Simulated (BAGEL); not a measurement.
# PBE0/6-31G(d) (density fitting with cc-pvqz-jkfit, spherical functions) run of C3H8Si (SMILES CC(C)[SiH])

What is the energy change on altering one bond length of C3H8Si at PBE0/6-31G* (density fitting with cc-pvqz-jkfit, spherical functions)? 

Program for the calculation: BAGEL 1.2.2.

4 further runs of the same task are left out: 4 set aside as unsound or not needed.

**1. The molecule**

The species is C3H8Si (12 atoms), meant as a singlet with charge 0. As SMILES, `CC(C)[SiH]`. Geometry: relaxed at PBE0-D4/def2-TZVP. This is one conformer, not always the lowest.

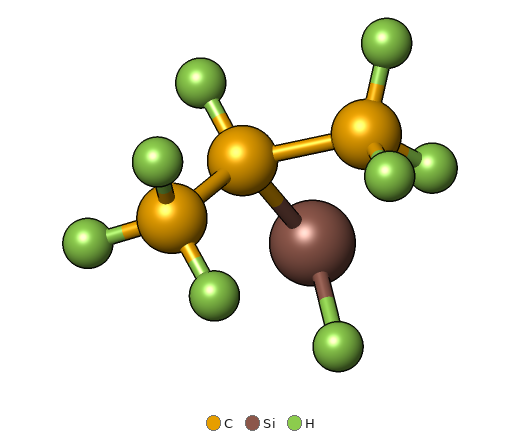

The structure, seen from a chosen angle (carbon amber, silicon brown, hydrogen green).

**2. The energy at PBE0/6-31G(d) (density fitting with cc-pvqz-jkfit, spherical functions)**

The input, input.json:

```json
{ "bagel": [

{
  "title": "molecule",
  "basis": "6-31gs.json",
  "df_basis": "cc-pvqz-jkfit",
  "angstrom": true,
  "geometry": [
    { "atom": "C", "xyz": [   -0.253100,    0.907000,   -1.062800 ] },
    { "atom": "C", "xyz": [    0.097600,   -0.436300,   -0.460200 ] },
    { "atom": "C", "xyz": [    0.789900,   -0.357500,    0.904100 ] },
    { "atom": "Si", "xyz": [   -1.169000,   -1.505700,    0.467600 ] },
    { "atom": "H", "xyz": [   -0.840100,    0.787500,   -1.976500 ] },
    { "atom": "H", "xyz": [   -0.850600,    1.498900,   -0.364400 ] },
    { "atom": "H", "xyz": [    0.640200,    1.486400,   -1.322400 ] },
    { "atom": "H", "xyz": [    0.694200,   -1.034400,   -1.150400 ] },
    { "atom": "H", "xyz": [    0.750400,    0.645900,    1.325000 ] },
    { "atom": "H", "xyz": [    0.284700,   -1.010900,    1.698600 ] },
    { "atom": "H", "xyz": [    1.807500,   -0.747500,    0.908500 ] },
    { "atom": "H", "xyz": [   -1.874800,   -0.288600,    1.067000 ] }
  ]
},
{ "title": "ks", "xc_func": "pbe0" },
{ "title": "print", "file": "orbitals.molden", "orbitals": true }

]}
```

The basis set 6-31G* is read from a file made from the Basis Set Exchange's data (not shown).

The run is started by

```sh
BAGEL_NUM_THREADS=1 BAGEL input.json > input.out
```

The log of the run:

```text
* using 1 threads per process

  ===============================================================
  ===============================================================

  *** Geometry ***

  { "atom" : "C", "xyz" : [     -0.478290,      1.713982,     -2.008401 ] },
  { "atom" : "C", "xyz" : [      0.184437,     -0.824488,     -0.869652 ] },
  { "atom" : "C", "xyz" : [      1.492695,     -0.675577,      1.708501 ] },
  { "atom" : "Si", "xyz" : [     -2.209090,     -2.845361,      0.883636 ] },
  { "atom" : "H", "xyz" : [     -1.587559,      1.488159,     -3.735044 ] },
  { "atom" : "H", "xyz" : [     -1.607401,      2.832510,     -0.688616 ] },
  { "atom" : "H", "xyz" : [      1.209803,      2.808889,     -2.498974 ] },
  { "atom" : "H", "xyz" : [      1.311848,     -1.954733,     -2.173941 ] },
  { "atom" : "H", "xyz" : [      1.418050,      1.220574,      2.503887 ] },
  { "atom" : "H", "xyz" : [      0.538005,     -1.910324,      3.209889 ] },
  { "atom" : "H", "xyz" : [      3.415680,     -1.412570,      1.716816 ] },
  { "atom" : "H", "xyz" : [     -3.542859,     -0.545375,      2.016338 ] },

  Number of auxiliary basis functions:      874

  Since a DF basis is specified, we compute 2- and 3-index integrals:
    o Being stored without compression. Storage requirement is 0.040 GB

  Number of basis functions:       76
  Number of electrons      :       40

    * METHOD: MOLECULE                             0.64

  *** Kohn-Sham DFT ***

    * Removing 23887 points whose weight is below 1.00e-10
    * Grid points: 154985

  === Nuclear Repulsion ===
   159.9909730786

       - DIIS with orbital gradients will be used.

  === KS iteration (pbe0 / 6-31gs.json) ===
      0       -374.35039307          0.15576441           0.45
      1       -364.57139399          0.15774509           0.39
      2       -377.14716290          0.16539151           0.39
      3       -398.53218744          0.09149747           0.42
      4       -404.55560760          0.07123168           0.39
      5       -408.14629835          0.01617807           0.38
      6       -408.19689826          0.01129484           0.39
      7       -408.25778126          0.00344014           0.38
      8       -408.26192407          0.00181396           0.38
      9       -408.26357699          0.00046939           0.38
     10       -408.26369049          0.00008846           0.38
     11       -408.26369292          0.00005411           0.39
     12       -408.26369396          0.00001776           0.39
     13       -408.26369409          0.00000364           0.40
     14       -408.26369409          0.00000101           0.39
     15       -408.26369410          0.00000039           0.39
     16       -408.26369410          0.00000014           0.39
     17       -408.26369410          0.00000004           0.39
     18       -408.26369410          0.00000001           0.40
     19       -408.26369410          0.00000001           0.38
    * SCF iteration converged.

    * Permanent dipole moment:
           (   -0.591609,    -0.534575,     0.090913) a.u.

    * METHOD: KS                                   8.55

    * METHOD: PRINT                                0.01

  ===============================================================
```

Run time: 9.6 s. Hardware: 1 thread of Intel Xeon 6975P-C (Granite Rapids), shared host; peak memory 0.56 GiB.

**3. The distorted shape, same level**

The input, dft.json:

```json
{ "bagel": [

{
  "title": "molecule",
  "basis": "6-31gs.json",
  "df_basis": "cc-pvqz-jkfit",
  "angstrom": "true",
  "geometry": [
    { "atom": "C", "xyz": [   -0.041357,    0.541865,   -1.242623 ] },
    { "atom": "C", "xyz": [    0.309343,   -0.801435,   -0.640023 ] },
    { "atom": "C", "xyz": [    1.001643,   -0.722635,    0.724277 ] },
    { "atom": "Si", "xyz": [   -0.957257,   -1.870835,    0.287777 ] },
    { "atom": "H", "xyz": [   -0.628357,    0.422365,   -2.156323 ] },
    { "atom": "H", "xyz": [   -0.638857,    1.133765,   -0.544223 ] },
    { "atom": "H", "xyz": [    0.851943,    1.121265,   -1.502223 ] },
    { "atom": "H", "xyz": [    0.905943,   -1.399535,   -1.330223 ] },
    { "atom": "H", "xyz": [    0.962143,    0.280765,    1.145177 ] },
    { "atom": "H", "xyz": [    0.496443,   -1.376035,    1.518777 ] },
    { "atom": "H", "xyz": [    2.019243,   -1.112635,    0.728677 ] },
    { "atom": "H", "xyz": [   -1.874800,   -0.288600,    1.067000 ] }
  ]
},
{
  "title": "ks",
  "xc_func": "pbe0"
},
{
  "title": "print",
  "file": "orbitals.molden",
  "orbitals": "true"
}

]}
```

The basis set 6-31G* is read from a file made from the Basis Set Exchange's data (not shown).

The run is started by

```sh
BAGEL_NUM_THREADS=1 BAGEL dft.json > dft.out
```

The log of the run:

```text
* using 1 threads per process

  ===============================================================
  ===============================================================

  *** Geometry ***

  { "atom" : "C", "xyz" : [     -0.078153,      1.023976,     -2.348217 ] },
  { "atom" : "C", "xyz" : [      0.584574,     -1.514493,     -1.209468 ] },
  { "atom" : "C", "xyz" : [      1.892831,     -1.365582,      1.368685 ] },
  { "atom" : "Si", "xyz" : [     -1.808954,     -3.535366,      0.543820 ] },
  { "atom" : "H", "xyz" : [     -1.187423,      0.798154,     -4.074860 ] },
  { "atom" : "H", "xyz" : [     -1.207265,      2.142505,     -1.028432 ] },
  { "atom" : "H", "xyz" : [      1.609939,      2.118884,     -2.838790 ] },
  { "atom" : "H", "xyz" : [      1.711984,     -2.644738,     -2.513757 ] },
  { "atom" : "H", "xyz" : [      1.818187,      0.530569,      2.164071 ] },
  { "atom" : "H", "xyz" : [      0.938141,     -2.600329,      2.870073 ] },
  { "atom" : "H", "xyz" : [      3.815816,     -2.102575,      1.377000 ] },
  { "atom" : "H", "xyz" : [     -3.542859,     -0.545375,      2.016338 ] },

  Number of auxiliary basis functions:      874

  Since a DF basis is specified, we compute 2- and 3-index integrals:
    o Being stored without compression. Storage requirement is 0.040 GB

  Number of basis functions:       76
  Number of electrons      :       40

    * METHOD: MOLECULE                             0.63

  *** Kohn-Sham DFT ***

    * Removing 23555 points whose weight is below 1.00e-10
    * Grid points: 155317

  === Nuclear Repulsion ===
   158.5152670340

       - DIIS with orbital gradients will be used.

  === KS iteration (pbe0 / 6-31gs.json) ===
      0       -374.04936963          0.15486547           0.45
      1       -371.14547437          0.15269798           0.38
      2       -376.12030971          0.16983142           0.39
      3       -397.39129841          0.08494661           0.41
      4       -399.98384896          0.09515839           0.38
      5       -408.06559851          0.01797430           0.38
      6       -408.17821631          0.01076843           0.39
      7       -408.22755102          0.00317120           0.39
      8       -408.23292333          0.00086094           0.37
      9       -408.23327285          0.00043893           0.38
     10       -408.23334397          0.00016598           0.37
     11       -408.23335513          0.00002628           0.38
     12       -408.23335548          0.00000558           0.38
     13       -408.23335550          0.00000216           0.39
     14       -408.23335550          0.00000084           0.39
     15       -408.23335550          0.00000035           0.39
     16       -408.23335550          0.00000011           0.39
     17       -408.23335550          0.00000004           0.39
     18       -408.23335550          0.00000002           0.39
     19       -408.23335550          0.00000001           0.38
    * SCF iteration converged.

    * Permanent dipole moment:
           (   -0.865782,    -0.181597,     0.286327) a.u.

    * METHOD: KS                                   8.47

    * METHOD: PRINT                                0.01

  ===============================================================
```

Run time: 9.6 s. Hardware: 1 thread of Intel Xeon 6975P-C (Granite Rapids), shared host; peak memory 0.56 GiB.

**4. What came out**

At PBE0/6-31G* (density fitting with cc-pvqz-jkfit, spherical functions):

| quantity | value |
| --- | --- |
| first shape: total energy | -408.26369 Eh |
| first shape: dipole moment | 2.04 D |
| first shape: HOMO energy | -6.00 eV |
| first shape: LUMO energy | -1.24 eV |
| first shape: HOMO–LUMO gap | 4.76 eV |
| distorted shape: total energy | -408.23336 Eh |
| distorted shape: dipole moment | 2.36 D |
| distorted shape: HOMO energy | -6.17 eV |
| distorted shape: LUMO energy | -1.44 eV |
| distorted shape: HOMO–LUMO gap | 4.74 eV |
| energy change with the Si4–H12 bond stretched from 1.529 to 1.988 Å | 0.826 eV |

In words: With the Si4–H12 bond stretched from 1.529 to 1.988 Å the energy rises by 0.83 eV (19.0 kcal/mol). The first shape isn't relaxed at this level, so the change isn't measured from a minimum.
